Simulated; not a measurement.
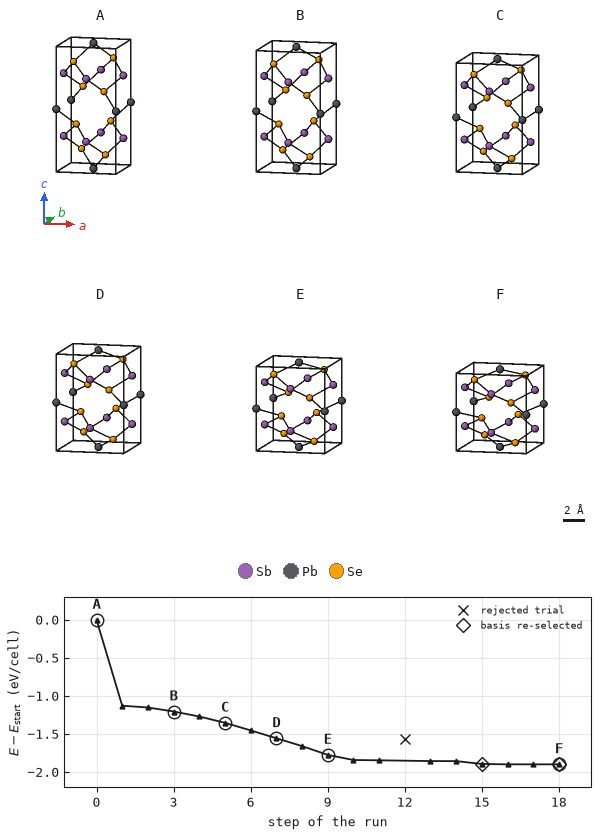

Frames of a relaxation of solid Sb$_{2}$PbSe$_{4}$ (built on the Cu2HgI4-121 type type), marked on the history of the run. A ball-and-stick model of the conventional cell (2 times the calculation's cell), seen slightly off an axis. Lengths and directions refer to the drawn axes.

Theory: DFT, PBEsol, plane waves, PAW.

Input
```yaml
crystal:
  lattice:
    - [-2.9847759, 2.9847759, 6.16532601]
    - [2.9847759, -2.9847759, 6.16532601]
    - [2.9847759, 2.9847759, -6.16532601]
  atoms:
    - { symbol: Sb, position: [0.25, 0.75, 0.5] }
    - { symbol: Sb, position: [0.75, 0.25, 0.5] }
    - { symbol: Pb, position: [0.5, 0.5, 0.0] }
    - { symbol: Se, position: [0.63496658, 0.63496658, 0.53660597] }
    - { symbol: Se, position: [0.90163939, 0.36503342, 0.0] }
    - { symbol: Se, position: [0.09836061, 0.09836061, 0.46339403] }
    - { symbol: Se, position: [0.36503342, 0.90163939, 0.0] }
kpoints:
  mp_grid: { grid: [6, 6, 6] }
hamiltonian:
  xc: pbesol
scf:
  occupations: { method: fermi_dirac, width: 0.03 }
relax:
  f_tol: 0.01
  cell: {}
  max_steps: 120
```

Launched with:
```bash
dft run input.yaml --threads 4 --pin off --max-ram 4608MiB --backend cpu --events-out ev --progress --plain --runs-dir out
```

### Describe the path.

The largest moves relative to the cell, 0.32 Å, are those of Se4, Se5, Se6 and Se7. Se4 goes roughly along [1 1 1]. Sb and Pb stay in place. The drawn cell changes as follows: a = b 5.970 → 7.005 Å (+17.3 %), c 12.331 → 7.621 Å (−38.2 %); the volume changes by −14.9 %. Near-neighbour distances that change, for instance: Se4–Se5 4.297 → 3.323 Å, Pb3–Se4 2.799 → 2.994 Å, Sb1–Se4 2.559 → 2.746 Å. Among the angles between lasting bonds that change: Se4–Pb3–Se6 108.1° → 149.3°, Se4–Sb1–Se6 111.6° → 132.2°, Sb1–Se7–Pb3 106.3° → 87.9°. The space group stays I-42m (No. 121). The energy falls by 1.898 eV per cell of the calculation in 15 accepted moves (18 points after the start). The largest force component goes from 0.96 to 0.00033 eV/Å. The pressure goes from 9.37 to 0.00 GPa. The line search rejected the trial step at point 12 of the run. At 2 points the geometry stayed and the basis and grid were re-selected for the new cell (energy shift of 37.4 meV per cell of the calculation at most each time). From step 0 to 3: Se atoms move most (0.18 Å), volume +11.8 %, energy −1.204 eV per cell of the calculation. From step 3 to 5: Se atoms move most (0.05 Å), volume −4.6 %, energy −0.149 eV per cell of the calculation. From step 5 to 7: Se atoms move most (0.05 Å), volume −7.4 %, energy −0.203 eV per cell of the calculation. From step 7 to 9: Se atoms move most (0.05 Å), volume −10.1 %, energy −0.219 eV per cell of the calculation. From step 9 to 18: Se atoms move most (0.08 Å), volume −4.1 %, energy −0.124 eV per cell of the calculation.

Cost: the PBEsol relaxation behind this (7 atoms in its input) took 5.2 min of wall time on 4 threads of Intel Xeon at 2.5 GHz (Skylake/Cascade Lake), with a peak memory of 0.88 GiB. The host was shared, so the time is rough. The program was a development build.
